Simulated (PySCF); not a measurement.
**C2H5NO ((Z)-acetaldoxime): density, localisation and related maps**

```yaml
atoms:
  - { symbol: C, position_ang: [-1.0090, -0.2622, 0.3481] }
  - { symbol: C, position_ang: [-0.0506, 0.7574, -0.1648] }
  - { symbol: N, position_ang: [1.1739, 0.5912, -0.4770] }
  - { symbol: O, position_ang: [1.6130, -0.6965, -0.3035] }
  - { symbol: H, position_ang: [-0.5152, -1.2284, 0.5042] }
  - { symbol: H, position_ang: [-1.8409, -0.3976, -0.3624] }
  - { symbol: H, position_ang: [-1.4538, 0.0752, 1.2977] }
  - { symbol: H, position_ang: [-0.3979, 1.7879, -0.3080] }
  - { symbol: H, position_ang: [2.5364, -0.6453, -0.5699] }
```

Geometry: PBE0-D3(BJ)/def2-SVP.

All numbers below come from CAM-B3LYP/def2-SVPD, SCF density, gas phase in PySCF.

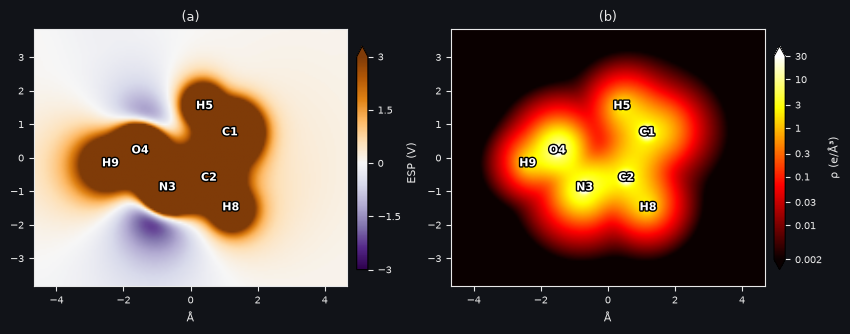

Figure 1. (a) molecular electrostatic potential; (b) total electron density on the plane of atoms N3, C2 and H8.

Read the bonding off the picture.

The section cuts through C, N, O and H sites. C–N (1.27 Å): the density is about 2.8 e/Å³ at the midpoint. N–O (1.37 Å): the density is about 2.4 e/Å³ at the midpoint. C–C (1.49 Å): the density is about 1.8 e/Å³ at the midpoint. O–H (0.96 Å): the density is about 3.8 e/Å³ at the midpoint. C–H (1.10 Å): ρ is about 2 e/Å³ halfway. In this plane, outside the dense part of the molecule, the potential is most negative (−2.2 V) near N3.

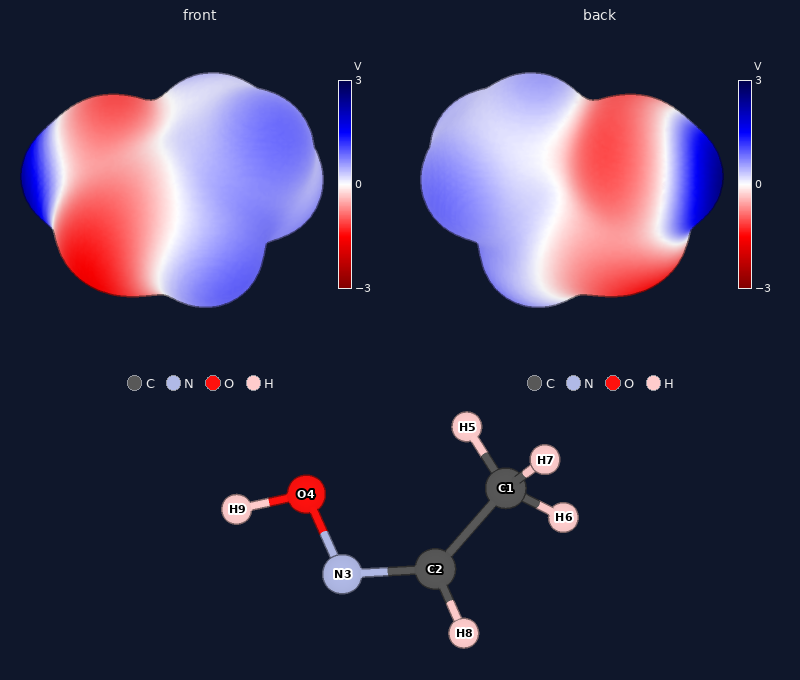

Figure 2. The electrostatic potential painted on the density surface at 0.002 e/bohr³, seen from the front and from behind; the colour scale runs from red (negative) to blue (positive). The bare structure is drawn below in the same view.

Describe the electrostatic potential map.

The most negative region (about −1.5 V) lies over N3, the most positive (about +2.4 V) over H9. N3 is a likely acceptor of a hydrogen bond.

What dipole moment does the calculation give?

Its dipole moment is 0.81 D.

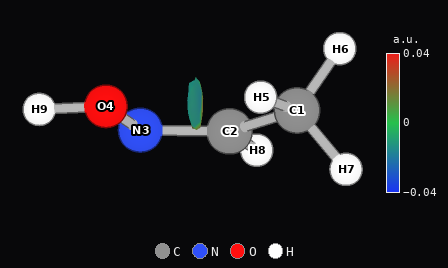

Figure 3. Non-covalent interaction (NCI) plot: the surface where the reduced density gradient is 0.5, for densities under 0.05 a.u., coloured by sign(λ₂)ρ; seen from one side.

Identify the weak interactions.

Between H5 and C1 on one side and O4 and N3 on the other: a weak contact, attractive (blue-green) on one side and crowded (olive to red) on the other.

The TDDFT CAM-B3LYP/def2-SVPD run behind this (9 atoms in its input) took 9 s of wall time on one thread of Intel Xeon at 2.6 GHz, with a peak memory of 0.56 GiB. The host was shared, so the time is rough.
